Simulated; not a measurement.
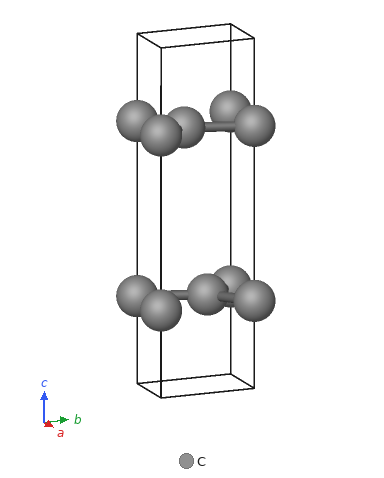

The crystal in a ball-and-stick representation, seen slightly off an axis. The parallelepiped is the conventional unit cell.

The box has a = 2.45 Å, b = 2.45 Å, c = 6.99 Å, α = 90.00°, β = 90.00°, γ = 120.00°.

Question: What is the cell content?

Answer: 4 (carbon), counting shared atoms by their share.

Question: Space group?

Answer: P6_3/mmc (No. 194), with C on 2b and C on 2c.

Question: Structure type?

Answer: Graphite type.

Question: What is C bonded to?

Answer: Three C in a trigonal planar arrangement at about 1.4 Å.

Question: What is the topology of the bonding, in broad terms?

Answer: The contacts within bonding distance build C layers parallel to (001).

Origin of the cell: a structure type known for this element. It was relaxed at fixed volume with the program, DFT r2SCAN, scalar-relativistic, plane waves, PAW.

Timing: a run of the r2SCAN fixed-volume relaxation behind this (4 atoms in its input) took 8.1 s of wall time on 4 threads (processor not recorded). The program was a development build.
